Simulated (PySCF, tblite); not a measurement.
**C₅H₈BF₃S: geometry, infrared bands and NMR shifts**

What infrared bands and NMR shifts should C₅H₈BF₃S (`C=CBS[C@@](C)(F)C(F)F`) show?

Programs: tblite 0.8.0 and PySCF 2.14.0, with density-fitted response routines of our own. Each step states its level of theory. These are calculated values for one molecule in the gas phase, unless marked as measured. Atoms count from 0, in the outputs and in this text.

## 1. The starting structure

18 atoms, charge 0, multiplicity 1; geometry from: force field or distance geometry start.

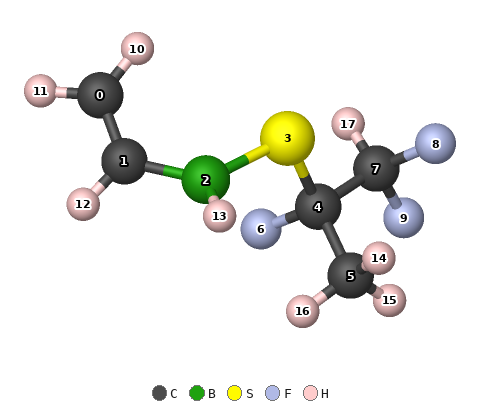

The starting geometry (carbon dark grey, boron green, sulfur yellow, fluorine light blue, hydrogen pink), atoms numbered.

## 2. Geometry optimisation with GFN2-xTB

Job settings and geometry (Å):

```
{"job": {"kind": "relax", "xc": "GFN2-xTB", "basis": "xTB"}, "charge": 0, "multiplicity": 1}
C      3.362800    -0.530800     0.309700
C      2.761400    -0.046400    -0.786100
B      1.514300     0.841500    -0.771000
S      0.149200     0.732800     0.520300
C     -1.204500    -0.205700    -0.214100
C     -1.860800     0.545400    -1.370100
F     -0.771400    -1.416900    -0.684800
C     -2.208500    -0.466900     0.903300
F     -2.677300     0.715900     1.437800
F     -3.292400    -1.164700     0.412800
H      2.998400    -0.334400     1.319900
H      4.240700    -1.151900     0.137300
H      3.199500    -0.297000    -1.744900
H      1.450900     1.747500    -1.531900
H     -1.822900     1.645200    -1.154100
H     -2.890200     0.173300    -1.443900
H     -1.238900     0.341300    -2.264100
H     -1.719100    -1.121700     1.647400
```

On the command line:

```bash
OMP_NUM_THREADS=1 python probes_run.py task.json out
```

This one command runs all jobs of the session in turn.

Standard output:

```text
step      E/eV     max force
  0    -909.12539    1.478
  1    -909.24766    0.785
  2    -909.31652    0.608
  3    -909.34601    0.502
  4    -909.37541    0.320
  5    -909.39010    0.353
  6    -909.40466    0.335
  7    -909.41631    0.348
  8    -909.42867    0.352
  9    -909.44121    0.343
 10    -909.45674    0.338
 11    -909.47729    0.516
 12    -909.50323    0.568
 13    -909.53023    0.421
 14    -909.55442    0.360
 15    -909.57522    0.394
 16    -909.59312    0.467
 17    -909.60736    0.303
 18    -909.61722    0.242
 19    -909.62401    0.253
 20    -909.63111    0.346
 21    -909.64055    0.331
 22    -909.66063    0.381
 23    -909.67451    0.413
 24    -909.69589    0.434
 25    -909.71155    0.276
 26    -909.72661    0.262
 27    -909.74224    0.414
 28    -909.75969    0.458
 29    -909.77661    0.414
 30    -909.78825    0.651
 31    -909.80595    0.306
 32    -909.82147    0.361
 33    -909.84821    0.460
 34    -909.86864    0.420
 35    -909.88502    0.392
 36    -909.90134    0.365
 37    -909.91644    0.489
 38    -909.92831    0.304
 39    -909.93723    0.199
 40    -909.94124    0.304
 41    -909.94554    0.231
 42    -909.95267    0.119
 43    -909.95520    0.136
 44    -909.96071    0.150
 45    -909.96547    0.176
 46    -909.97156    0.176
 47    -909.97655    0.142
 48    -909.98013    0.130
 49    -909.98237    0.112
 50    -909.98445    0.120
 51    -909.98657    0.118
 52    -909.98842    0.087
 53    -909.98941    0.079
 54    -909.98997    0.068
 55    -909.99064    0.073
 56    -909.99145    0.083
 57    -909.99230    0.079
 58    -909.99312    0.070
 59    -909.99395    0.079
 60    -909.99492    0.086
 61    -909.99605    0.084
 62    -909.99723    0.088
 63    -909.99834    0.106
 64    -909.99950    0.100
 65    -910.00099    0.095
 66    -910.00294    0.106
 67    -910.00514    0.127
 68    -910.00719    0.105
 69    -910.00911    0.100
 70    -910.01105    0.105
 71    -910.01278    0.104
 72    -910.01350    0.144
 73    -910.01491    0.084
 74    -910.01581    0.085
 75    -910.01776    0.115
 76    -910.01940    0.129
 77    -910.02147    0.114
 78    -910.02289    0.088
 79    -910.02364    0.090
 80    -910.02442    0.112
 81    -910.02512    0.077
 82    -910.02599    0.048
 83    -910.02625    0.042
 84    -910.02680    0.040
 85    -910.02714    0.037
 86    -910.02739    0.025
 87    -910.02757    0.030
 88    -910.02778    0.035
 89    -910.02811    0.046
 90    -910.02859    0.057
 91    -910.02921    0.057
 92    -910.02996    0.068
 93    -910.03087    0.080
 94    -910.03209    0.132
 95    -910.03324    0.124
 96    -910.03481    0.066
 97    -910.03576    0.067
 98    -910.03626    0.068
 99    -910.03695    0.069
100    -910.03797    0.080
101    -910.03859    0.071
102    -910.03901    0.071
103    -910.03931    0.042
104    -910.03950    0.037
105    -910.03967    0.025
106    -910.03982    0.024
107    -910.03993    0.021
108    -910.04005    0.029
109    -910.04021    0.035
110    -910.04043    0.043
111    -910.04070    0.054
112    -910.04100    0.056
113    -910.04131    0.046
114    -910.04162    0.045
115    -910.04192    0.040
116    -910.04219    0.034
117    -910.04240    0.051
118    -910.04258    0.035
119    -910.04278    0.027
120    -910.04304    0.030
121    -910.04320    0.035
122    -910.04353    0.043
123    -910.04392    0.044
124    -910.04440    0.049
125    -910.04478    0.041
126    -910.04497    0.028
127    -910.04506    0.019
128    -910.04513    0.016
129    -910.04519    0.018
130    -910.04523    0.022
131    -910.04526    0.020
132    -910.04528    0.011
133    -910.04531    0.012
134    -910.04533    0.015
135    -910.04536    0.016
136    -910.04539    0.012
137    -910.04541    0.010
138    -910.04544    0.013
139    -910.04547    0.017
140    -910.04552    0.019
141    -910.04557    0.019
142    -910.04562    0.013
143    -910.04564    0.010
```

Relaxation path: (not every step is listed)

```
step  energy from step 0 (eV)  largest force (eV/Å)
   0                   0.0000                1.4776
   1                  -0.1223                0.7849
   2                  -0.1911                0.6078
   3                  -0.2206                0.5017
   4                  -0.2500                0.3199
   5                  -0.2647                0.3529
   6                  -0.2793                0.3353
   7                  -0.2909                0.3484
   8                  -0.3033                0.3516
  21                  -0.5152                0.3310
  34                  -0.7432                0.4198
  47                  -0.8512                0.1424
  60                  -0.8695                0.0864
  73                  -0.8895                0.0838
  86                  -0.9020                0.0250
  99                  -0.9116                0.0691
 112                  -0.9156                0.0558
 125                  -0.9194                0.0414
 138                  -0.9200                0.0128
 139                  -0.9201                0.0174
 140                  -0.9201                0.0194
 141                  -0.9202                0.0187
 142                  -0.9202                0.0125
 143                  -0.9203                0.0099
```

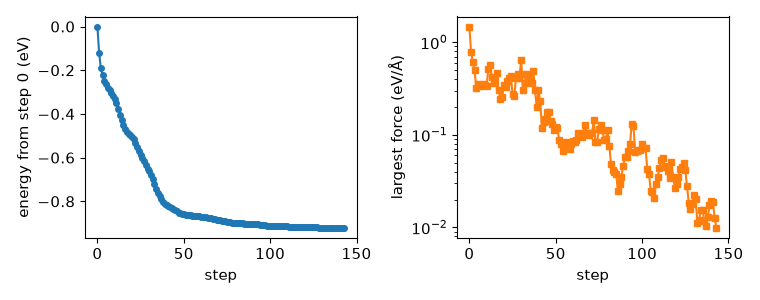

Energy and largest force along the relaxation.

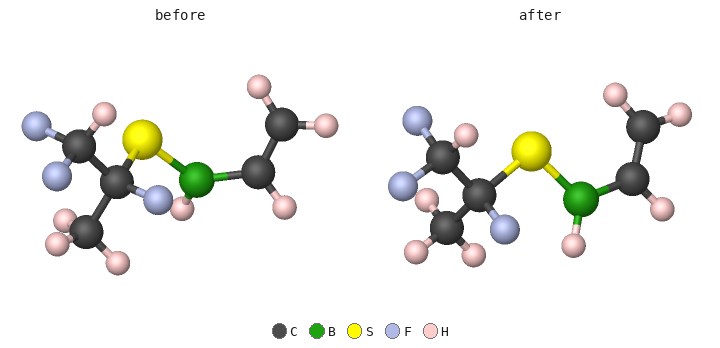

The geometry before (left) and after (right).

Close pairs (by a distance rule), those that changed most:

```
  bond  before (Å)  after (Å)  change (Å)
 B2–S3       1.882      1.778      -0.104
 S3–C4       1.804      1.854      +0.050
C5–H14       1.121      1.087      -0.035
 C7–F8       1.380      1.347      -0.033
 C7–F9       1.379      1.352      -0.027
C5–H16       1.108      1.087      -0.021
B2–H13       1.185      1.168      -0.017
 C1–B2       1.531      1.544      +0.013
```

The end geometry stands in the next job.

## 3. Infrared spectrum with GFN2-xTB

Job settings and geometry (Å):

```
{"job": {"kind": "ir", "xc": "GFN2-xTB", "basis": "xTB"}, "charge": 0, "multiplicity": 1}
C      3.551016     0.048081     0.360232
C      2.934870    -0.155947    -0.805203
B      1.405120    -0.245878    -0.996697
S      0.337798    -0.104002     0.418185
C     -1.352042    -0.267612    -0.325814
C     -1.752279     0.951523    -1.130564
F     -1.376178    -1.390796    -1.119793
C     -2.321664    -0.537699     0.836493
F     -2.330312     0.498671     1.697432
F     -3.587278    -0.659626     0.377564
H      2.990293     0.166099     1.274975
H      4.624741     0.105011     0.449416
H      3.561467    -0.265742    -1.684472
H      0.920239    -0.414285    -2.045779
H     -1.730854     1.826931    -0.486753
H     -2.758986     0.813125    -1.522069
H     -1.063048     1.092558    -1.959315
H     -2.061663    -1.454095     1.385744
```

Standard output:

```text
mode    cm-1     km/mol
  1      36.9      0.05
  2      56.4      0.51
  3      65.3      2.46
  4      90.3      0.44
  5     153.3      1.39
  6     169.1      0.41
  7     179.6      1.63
  8     192.8      0.16
  9     234.4      9.49
 10     281.9      2.33
 11     287.0      1.79
 12     374.1     14.74
 13     411.2      7.12
 14     466.0     17.10
 15     475.4      1.36
 16     491.0      5.59
 17     561.9      9.33
 18     703.2     29.64
 19     722.7     66.69
 20     758.4     15.13
 21     860.2     19.12
 22     934.7      9.49
 23     935.8     15.69
 24     942.0     32.75
 25     998.4     39.57
 26    1036.9     16.02
 27    1049.2    187.76
 28    1078.3    107.20
 29    1091.8     41.46
 30    1120.0     82.23
 31    1140.7    124.34
 32    1182.1     25.89
 33    1253.7      9.74
 34    1271.9     19.30
 35    1301.0      1.27
 36    1391.0     24.77
 37    1408.1     14.54
 38    1456.4      7.92
 39    1463.7      9.41
 40    1637.4     35.30
 41    2665.9     73.68
 42    2920.2     21.64
 43    3028.3     44.54
 44    3029.3      3.88
 45    3048.7      5.17
 46    3055.1      4.08
 47    3079.9     14.66
 48    3104.7     57.77
```

The strongest bands and the atoms that carry them (share of the mass-weighted mode):

```
cm⁻¹  km/mol                                 atoms
 723    66.7                     H13 50 %, B2 30 %
1049   187.8                      C7 59 %, F9 27 %
1078   107.2  C7 34 %, F8 21 %, H16 10 %, H15 10 %
1120    82.2            C4 47 %, H14 17 %, C5 11 %
1141   124.3  B2 42 %, H13 24 %, C1 14 %, H12 11 %
2666    73.7                              H13 92 %
3028    44.5                              H12 91 %
3105    57.8                    H10 45 %, H11 44 %
```

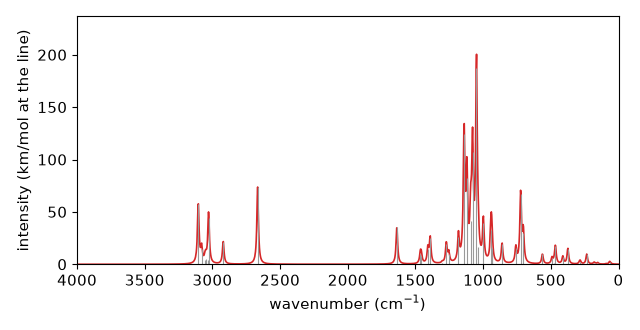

The infrared spectrum from these modes, unscaled. Lines are broadened to a width of 14 cm⁻¹ (Lorentzian).

## 4. Shielding tensors: PBE0/pcSseg-1

Same as in step 3 but for these lines:

```diff
@@ -1,2 +1,2 @@
-{"job": {"kind": "ir", "xc": "GFN2-xTB", "basis": "xTB"}, "charge": 0, "multiplicity": 1}
+{"job": {"kind": "nmr", "xc": "PBE0", "basis": "pcSseg-1"}, "charge": 0, "multiplicity": 1}
 C      3.551016     0.048081     0.360232
```

Method: GIAO PBE0/pcSseg-1 NMR shielding, non-relativistic, gas phase.

Standard output:

```text
coarse grid: 16360 points
cycle   1  E = -916.9366886970  dE =  1.250e+00  |g| = 8.734e-01  |ddm| = 3.702e+00
cycle   2  E = -916.7689376741  dE =  1.678e-01  |g| = 1.346e+00  |ddm| = 1.324e+00
cycle   3  E = -917.0738888892  dE = -3.050e-01  |g| = 9.642e-02  |ddm| = 8.745e-01
cycle   4  E = -917.0755633101  dE = -1.674e-03  |g| = 4.834e-02  |ddm| = 1.146e-01
cycle   5  E = -917.0760857709  dE = -5.225e-04  |g| = 1.345e-02  |ddm| = 4.431e-02
cycle   6  E = -917.0761220054  dE = -3.623e-05  |g| = 4.642e-03  |ddm| = 1.332e-02
cycle   7  E = -917.0761268817  dE = -4.876e-06  |g| = 1.151e-03  |ddm| = 3.801e-03
final grid: 156784 points
cycle   8  E = -917.1566487069  dE = -6.292e-05  |g| = 1.071e-02  |ddm| = 3.567e-02
cycle   9  E = -917.1566294507  dE =  1.926e-05  |g| = 1.452e-02  |ddm| = 2.002e-02
cycle  10  E = -917.1566755046  dE = -4.605e-05  |g| = 1.386e-03  |ddm| = 1.176e-02
cycle  11  E = -917.1566758854  dE = -3.808e-07  |g| = 4.224e-04  |ddm| = 1.306e-03
cycle  12  E = -917.1566759272  dE = -4.182e-08  |g| = 1.550e-04  |ddm| = 4.285e-04
cycle  13  E = -917.1566759327  dE = -5.454e-09  |g| = 4.339e-05  |ddm| = 1.376e-04
cycle  14  E = -917.1566759331  dE = -4.366e-10  |g| = 1.226e-05  |ddm| = 5.124e-05
converged SCF energy = -917.1566759331

GIAO shielding tensors (ppm)
atom      isotropic    diamagn.    paramagn.     s11        s22        s33       span
  0 C       36.214     255.854    -219.640    -87.242     31.797    164.089    251.331
  1 C       42.705     258.190    -215.485    -81.223     26.926    182.413    263.636
  2 B       41.264     195.955    -154.691    -15.179     16.551    122.421    137.600
  3 S      311.258    1062.142    -750.884    141.302    332.957    459.515    318.213
  4 C       77.120     248.566    -171.446     48.288     72.845    110.225     61.937
  5 C      163.277     249.657     -86.379    147.029    157.296    185.507     38.478
  6 F      335.281     476.123    -140.842    262.453    358.521    384.870    122.417
  7 C       66.173     243.804    -177.631     51.721     70.764     76.034     24.313
  8 F      319.879     474.476    -154.596    222.422    342.131    395.085    172.663
  9 F      320.311     468.255    -147.943    229.132    350.494    381.308    152.175
 10 H       24.779      33.914      -9.135     21.270     23.213     29.854      8.585
 11 H       24.989      26.917      -1.928     22.646     24.564     27.756      5.110
 12 H       24.477      28.910      -4.433     22.465     23.895     27.070      4.605
 13 H       24.454      31.985      -7.531     18.615     24.441     30.306     11.691
 14 H       30.117      30.501      -0.384     26.506     28.211     35.634      9.128
 15 H       29.582      28.584       0.998     24.659     28.032     36.055     11.397
 16 H       29.703      30.928      -1.226     25.506     29.070     34.532      9.026
 17 H       25.373      28.999      -3.626     22.856     25.257     28.005      5.149
```

Run time: 76 s. Hardware: 1 thread of Intel Xeon at 2.70GHz, shared host; peak memory 0.96 GiB.

Shifts follow as δ = σ(reference) − σ, with reference shieldings (ppm) from runs at the same level and on the same kind of geometry: ¹H TMS 31.72, ¹³C TMS 186.9, ¹⁹F CFCl3 170.9, ¹¹B BF3·OEt2 100.1, ³³S CS2 504. The references are single molecules in the gas phase, so shifts against H2O, NH3, PH3, H3PO4 or CFCl3 are not on the usual liquid scales and can be off by tens of ppm. Atoms listed in one row are averaged.

```
        atoms                                     environment  σ (ppm)  δ (ppm)  δ scaled to CDCl3
           C0                            terminal =CH2 carbon     36.2    150.7              145.2
           C1                                       alkene CH     42.7    144.2              138.8
           C7                            sp3 CH bonded to 2 F     66.2    120.8              115.9
           C4  fully substituted sp3 carbon bonded to F and S     77.1    109.8              100.8
           C5                                   methyl carbon    163.3     23.6               21.2
          H13              hydrogen on a boron bonded to C, S    24.45     7.26                  –
          H12                        hydrogen on an alkene CH    24.48     7.24               6.93
          H10              hydrogen on a terminal =CH2 carbon    24.78     6.94               6.65
          H11              hydrogen on a terminal =CH2 carbon    24.99     6.73               6.45
          H17             hydrogen on an sp3 CH bonded to 2 F    25.37     6.34               6.09
H14, H15, H16                     hydrogen on a methyl carbon    29.80     1.92               1.91
           B2                         boron bonded to C, S, H     41.3     58.8                  –
           S3                           sulfur bonded to C, B      311      192                  –
           F8                         fluorine of a CF2 group    319.9   -148.9                  –
           F9                         fluorine of a CF2 group    320.3   -149.4                  –
           F6                       fluorine on an sp3 carbon    335.3   -164.3                  –
```

The scaled column applies a straight-line fit of computed shieldings to shifts measured in CDCl3, with any fitted terms for Cl, Br or S neighbours, and one for carbons that bear F (root-mean-square error 0.16 ppm for H, 1.9 ppm for C).

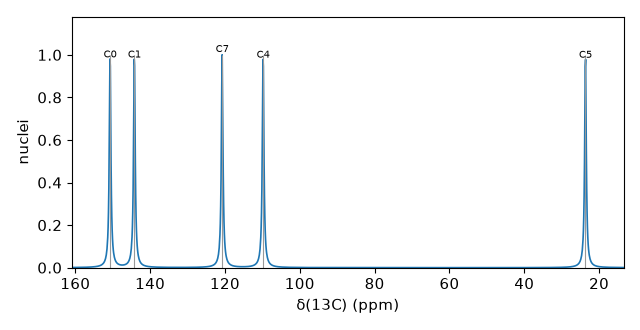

¹³C lines at the computed shifts, without couplings. Lines are broadened to a width of 0.51 ppm (Lorentzian).

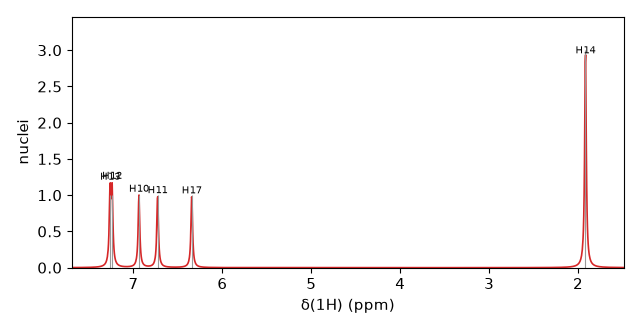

¹H lines at the computed shifts, without couplings. Lines are broadened to a width of 0.02 ppm (Lorentzian).

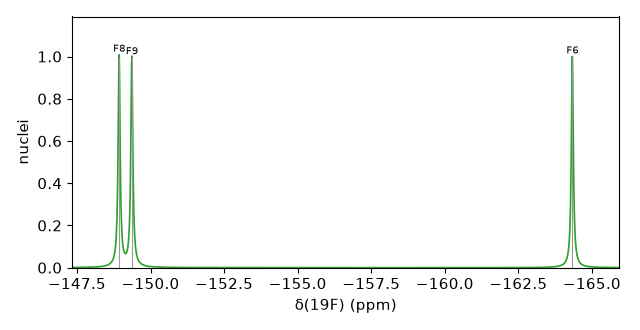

¹⁹F lines at the computed shifts, without couplings. Lines are broadened to a width of 0.08 ppm (Lorentzian).

The run also stored atomic charges by several schemes (e):

```
atoms  Mulliken    IAO  Hirshfeld  ESP fit
   C0     -0.13  -0.23      -0.06    -0.27
   C1     -0.43  -0.27      -0.12    -0.23
   B2      0.31  -0.06       0.09     0.27
   S3     -0.10   0.10      -0.01    -0.31
   C4     -0.15   0.22       0.09     0.35
   C5     -0.19  -0.44      -0.14    -0.44
   F6     -0.29  -0.30      -0.09    -0.22
   C7      0.60   0.43       0.13     0.29
   F8     -0.29  -0.29      -0.09    -0.18
   F9     -0.29  -0.29      -0.09    -0.20
```

Mulliken charges:

C0 -0.13; C1 -0.43; B2 0.31; S3 -0.10; C4 -0.15; C5 -0.19; F6 -0.29; C7 0.60; F8 -0.29; F9 -0.29; H10 0.13; H11 0.13; H12 0.12; H13 0.04; H14 0.14; H15 0.14; H16 0.15; H17 0.12

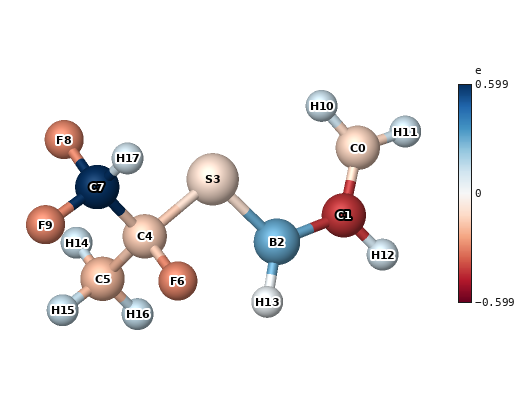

Mulliken charges, as colours on the atoms.

Mayer bond orders: C0–C1 1.94, C1–B2 1.02, B2–S3 1.17, S3–C4 1.01, C4–C5 0.98, C4–F6 0.87, C4–C7 0.92, C7–F8 0.96, C7–F9 0.97.

Orbitals, density, ELF and potential are computed afterwards from the orbital file.

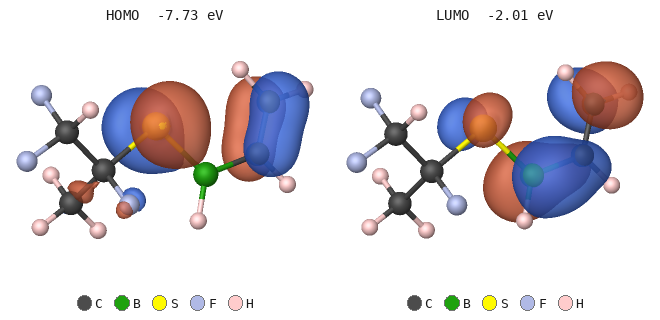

PBE0/pcSseg-1 orbitals near the gap, drawn at the value that encloses 70 % of each; the two colours are the two signs.

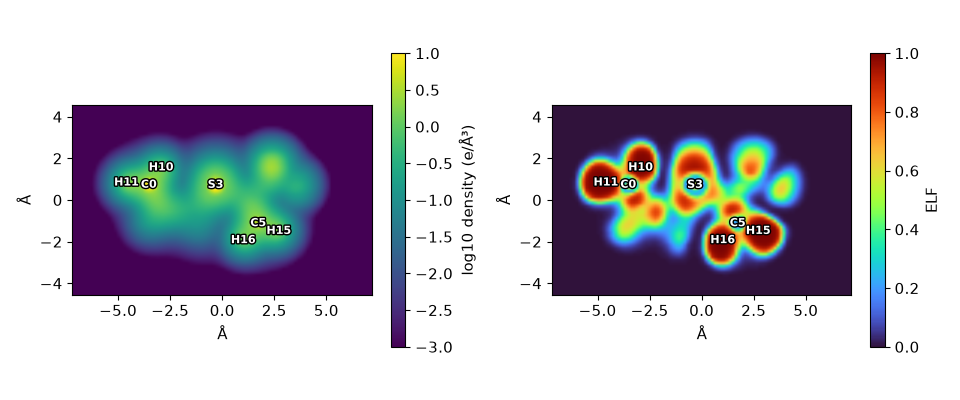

Density (left) and ELF (right) in a plane through or near 7 of the atoms.

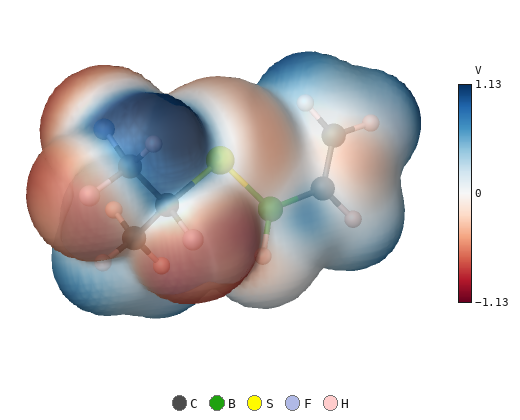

The potential that a unit positive charge feels on the 0.002 e/bohr³ surface, from -0.70 V near F6 to 1.13 V near H17.

## 5. Results

```
                                                              quantity                                   value
                             strongest single infrared mode (GFN2-xTB)                   1049 cm⁻¹, 188 km/mol
                                          zero-point energy (GFN2-xTB)                           77.5 kcal/mol
                                ¹³C shifts against TMS (PBE0/pcSseg-1)    150.7, 144.2, 120.8, 109.8, 23.6 ppm
¹H shifts against TMS (PBE0/pcSseg-1, means over atoms taken as alike)  7.26, 7.24, 6.94, 6.73, 6.34, 1.92 ppm
                           ¹¹B shifts against BF3·OEt2 (PBE0/pcSseg-1)                                58.8 ppm
                                ³³S shifts against CS2 (PBE0/pcSseg-1)                                 192 ppm
                              ¹⁹F shifts against CFCl3 (PBE0/pcSseg-1)              -148.9, -149.4, -164.3 ppm
                                 surface potential, least and greatest                      -0.70 V and 1.13 V
```

In words: The optimisation took 143 steps and gained 0.920 eV; among the close pairs (by a distance rule), B2–S3 changed most, from 1.882 to 1.778 Å. All 48 modes are real, so the xTB geometry is a minimum. The strongest single mode, at 1049 cm⁻¹, moves mainly C7. GFN2-xTB is a fitted tight-binding method: band positions and strengths are rough. Its intensities can rank the bands wrongly. C0 (terminal =CH2 carbon) lies farthest downfield among carbon, at 150.7 ppm; the olefinic region. At PBE0/pcSseg-1: The largest span, 318 ppm, is at S3, where the paramagnetic term is -751 ppm. At PBE0/pcSseg-1, counted by nearest atom on the grid, the HOMO lies on S3 50 %; C0, C1 about 16 % each, the LUMO on B2 34 %; C0 23 %.
